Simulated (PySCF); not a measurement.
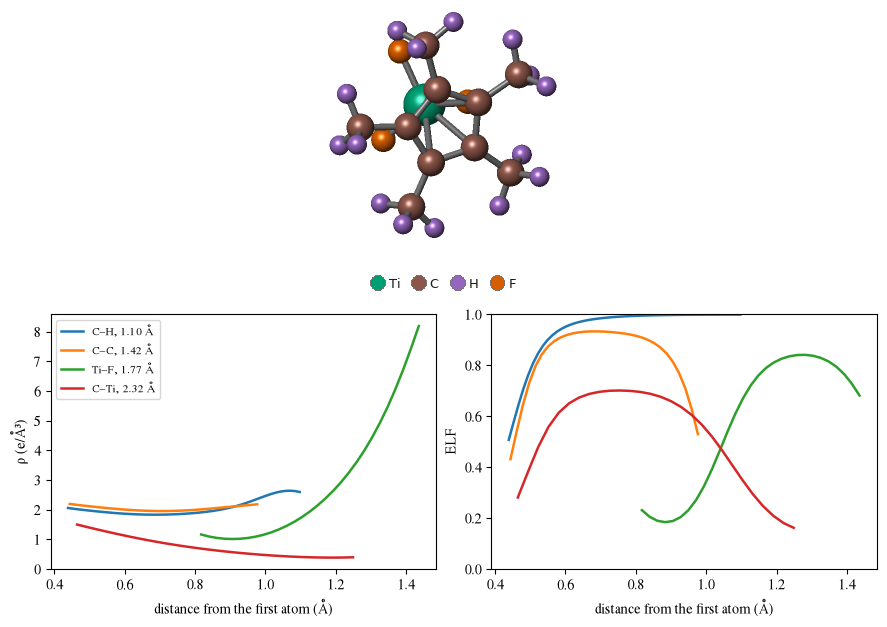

*C10H15F3Ti (TiCp*F3). Total electron density and electron localisation function along straight lines between neighbouring atoms. The curves leave out the atomic cores. The structure is drawn too.*

Geometry: PBE0-D3(BJ)/def2-SVP.

Theory: wB97X-D/def2-SVPD, SCF density, gas phase (PySCF).

Input file:

```
{"job": {"kind": "uv", "xc": "wB97X-D", "basis": "def2-SVPD", "ip": false, "nstates": 15}, "charge": 0, "multiplicity": 1}
Ti    -0.043905     0.146833    -1.617049
C     -1.565582    -2.226627     0.194244
C     -0.715804    -1.007129     0.313875
C      0.712230    -1.015242     0.267311
C      1.538205    -2.243948     0.081863
C      1.166790     0.327346     0.386267
C      2.578736     0.805623     0.373057
C      0.018719     1.166791     0.469753
C      0.017389     2.657452     0.547721
C     -1.143947     0.340505     0.448909
C     -2.544390     0.846822     0.507444
H     -1.396266    -2.906293     1.044689
H     -1.326965    -2.775504    -0.729452
H     -2.634499    -1.977148     0.171085
H      2.596578    -2.002568    -0.082375
H      1.186035    -2.823357    -0.784818
H      1.475624    -2.897102     0.967491
H      2.747056     1.502846    -0.461152
H      2.824037     1.323163     1.313469
H      3.284039    -0.026644     0.253335
H      0.975159     3.078450     0.213283
H     -0.154093     2.997620     1.582664
H     -0.778660     3.088437    -0.077070
H     -2.718275     1.594553    -0.280715
H     -2.748537     1.319628     1.481176
H     -3.273856     0.038835     0.365236
F      1.419107     0.862837    -2.302597
F     -1.369120     1.173994    -2.181878
F     -0.245315    -1.412363    -2.435236
```

Launched as:

```sh
OMP_NUM_THREADS=2 python probes_run.py task.json out
```

**Compare the contacts.**

C–H (1.10 Å): ρ at the midpoint is about 1.9 e/Å³; the ELF climbs to about 1 towards the hydrogen, as it does in any bond to H; a covalent bond by its length.
C–C (1.42 Å): ρ at the midpoint is about 2 e/Å³; the ELF peaks at about 0.95 between the atoms: a covalent bond.
Ti–F (1.77 Å): ρ is about 1 e/Å³ halfway; the ELF peaks at about 0.85 in the valence shell of F, 0.5 Å from its nucleus, and drops to about 0.20 between the two atoms.
C–Ti (2.32 Å): ρ is about 0.39 e/Å³ halfway; the ELF peaks at about 0.70 in the valence shell of C, 0.8 Å from its nucleus, and is about 0.25 at the midpoint.

Timing: the TDDFT wB97X-D/def2-SVPD run behind this (29 atoms in its input) took 14 min of wall time on 2 threads of Intel Xeon at 2.5 GHz, with a peak memory of 3.8 GiB. The host was shared with other jobs.
